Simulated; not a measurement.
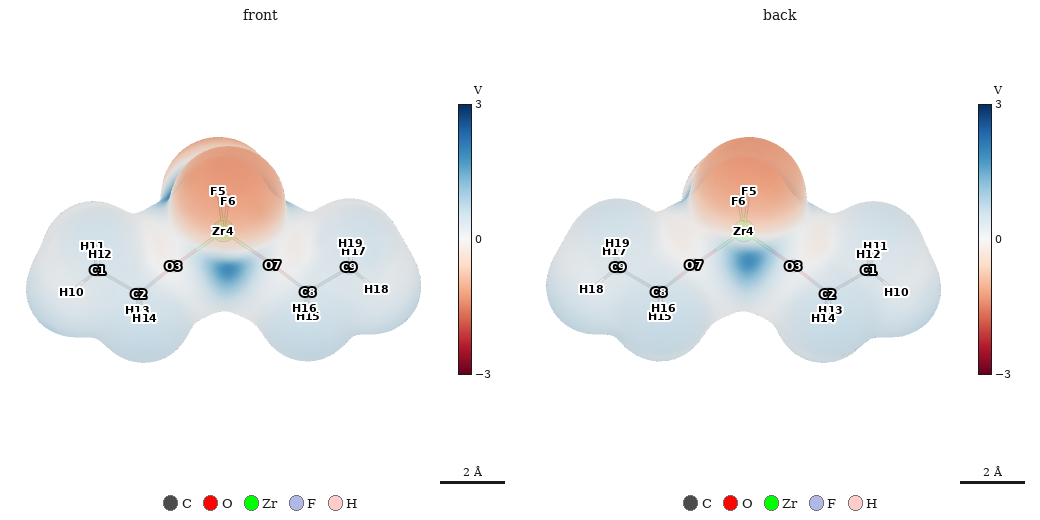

C$_{4}$H$_{10}$F$_{2}$O$_{2}$Zr (SMILES CC[O][Zr]([F])([F])[O]CC). The electrostatic potential painted on the density surface at 0.001 e/bohr³, seen from the front and from behind; red is negative and blue positive.

Geometry: PBE0-D4/def2-TZVP; core potentials replace the inner electrons of Zr.

Level of theory: RKS PBE0-D4/def2-TZVPP.

The calculation's input:

```
crystal:
  periodic: [false, false, false]
  atoms:
    - {symbol: C, position_ang: [-2.955944, -1.860902, -1.875024]}
    - {symbol: C, position_ang: [-1.568002, -1.896824, -1.277149]}
    - {symbol: O, position_ang: [-1.193560, -0.639529, -0.794186]}
    - {symbol: Zr, position_ang: [-0.588362, 1.025323, -0.092684]}
    - {symbol: F, position_ang: [-0.468109, 2.304017, -1.521080]}
    - {symbol: F, position_ang: [-1.839114, 1.643226, 1.227772]}
    - {symbol: O, position_ang: [1.125793, 0.828602, 0.715441]}
    - {symbol: C, position_ang: [2.378429, 0.600650, 1.292670]}
    - {symbol: C, position_ang: [2.907199, 1.849264, 1.960855]}
    - {symbol: H, position_ang: [-3.234120, -2.850065, -2.247102]}
    - {symbol: H, position_ang: [-2.998134, -1.155558, -2.707625]}
    - {symbol: H, position_ang: [-3.689823, -1.555779, -1.126144]}
    - {symbol: H, position_ang: [-0.838207, -2.218606, -2.029521]}
    - {symbol: H, position_ang: [-1.527476, -2.619210, -0.453246]}
    - {symbol: H, position_ang: [2.289342, -0.212630, 2.022702]}
    - {symbol: H, position_ang: [3.071584, 0.264409, 0.512489]}
    - {symbol: H, position_ang: [2.228382, 2.180627, 2.749463]}
    - {symbol: H, position_ang: [3.885537, 1.654972, 2.407374]}
    - {symbol: H, position_ang: [3.014585, 2.658014, 1.234975]}
basis:
  gaussian: {orbitals: def2-TZVPP}
hamiltonian: {xc: pbe0, dispersion: d4}
output: {orbitals: {seedname: orbitals}}
```

Run with:

```sh
dft run in.yaml --threads 4 --pin off --events-out ev --progress --plain --max-ram 46080MiB --backend cuda --devices 0, --max-vram 37GiB
```

Where is the surface potential most negative and most positive?

The most negative region (about −1.3 V, or −30 kcal/mol for a unit charge) lies over F5 and F6, the most positive (about +2.0 V, or +46 kcal/mol for a unit charge) over Zr4.

Timing: the PBE0-D4/def2-TZVPP single point behind this (19 atoms in its input) took 2.4 s on one NVIDIA H100 GPU, with 4 threads of AMD EPYC 7R13. The host and GPU were shared with other jobs. The program was a development build.
